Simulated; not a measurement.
**Run report: InCl, single-point calculation**

The run: single-point calculation of InCl. Method and program: PBE/def2-SVP, RKS, core potentials def2-SVP.

The geometry was optimised with wB97X-V/def2-SVP.

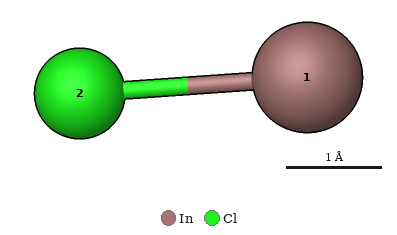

Fig. 1: The input geometry (ball-and-stick view, seen at a tilt; atoms are numbered from 1 in the order of the input). Sticks mark near contacts. Bond lengths as drawn: Cl–In 2.42 Å.

**Input file**
```yaml
crystal:
  periodic: [false, false, false]
  atoms:
    - symbol: In
      position_ang: [-0.448541, -1.691830, -1.273867]
    - symbol: Cl
      position_ang: [0.341641, -3.964670, -1.037933]
basis:
  gaussian:
    orbitals: def2-SVP
hamiltonian:
  xc: pbe
```

Hardware: 1 thread of Arm Neoverse V2, 112 GiB of memory available, shared host.

Launch command:
```bash
dft run job.yaml --threads 1 --pin off --max-ram 3480MiB --events-out events.jsonl --progress --plain --runs-dir runs
```

**The program's output**
```
Functional definition: PBE
  name "PBE"
  parameter kappa = 0.804
  parameter beta = 0.06672455060314922
  exchange = pbe_x(kappa = kappa, mu = beta*pi^2/3)
  correlation = pbe_c(beta = beta)
511 factors; their error is unknown
mean field evaluation 1: about -17688.5403 eV, gradient 1.8e1 eV
mean field evaluation 2: about -17673.7995 eV, gradient 7.0e1 eV
mean field evaluation 4: about -17689.5759 eV, gradient 1.8e0 eV
mean field evaluation 8: about -17689.5739 eV, gradient 1.5e-2 eV
mean field -17689.57389290 eV, -650.0798501403 hartree, gradient 3.0e-5 eV, S^2 0.000000; 0 other end points of the search recorded, 0 dependent functions left out
reference -17689.57392301 eV, -650.0798512467 hartree; 19, 19 occupied and 25, 25 virtual orbitals, 511 factors
Total energy: -17689.57392301 eV, -650.0798512467 hartree
```

**Results in brief**

| quantity | value |
| --- | --- |
| outcome | converged |
| total energy | −650.079851 hartree |
| basis functions | 44 |
| SCF solution under orbital rotations | stable |
| wall time | 0.54 s |
| peak memory | 0.083 GiB |
